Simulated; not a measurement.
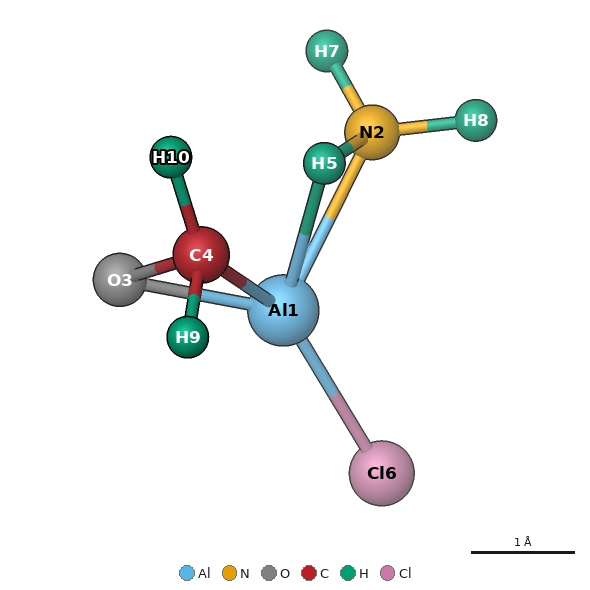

The picture comes from a calculation with the program.

Orthographic view. Distant atoms are faded towards the background colour. Geometry: start.

Write a Z-matrix (Å, degrees) in the order of the atom numbers, with these reference atoms: 2 to 1; 3 to 1, 2; 4 to 3, 1, 2; 5 to 2, 1, 3; 6 to 1, 3, 4; 7 to 2, 5, 4; 8 to 2, 7, 5; 9 to 4, 3, 1; 10 to 4, 9, 3.

```
Al 
N    1   1.941
O    1   1.719   2   104.8
C    3   1.475   1    78.6   2   -68.7
H    2   1.246   1    68.0   3    55.7
Cl   1   2.088   3   135.2   4   125.1
H    2   1.020   5   115.7   4    85.7
H    2   1.018   7   110.2   5  -129.7
H    4   1.104   3   112.1   1  -108.1
H    4   1.106   9   107.6   3   122.1
```

Timing: a run of the PBE0-D4/def2-SVP calculation behind this (10 atoms in its input) took 63 s on 4 threads of Arm Neoverse V1. The host was shared, so the time is rough. The program was a development build.
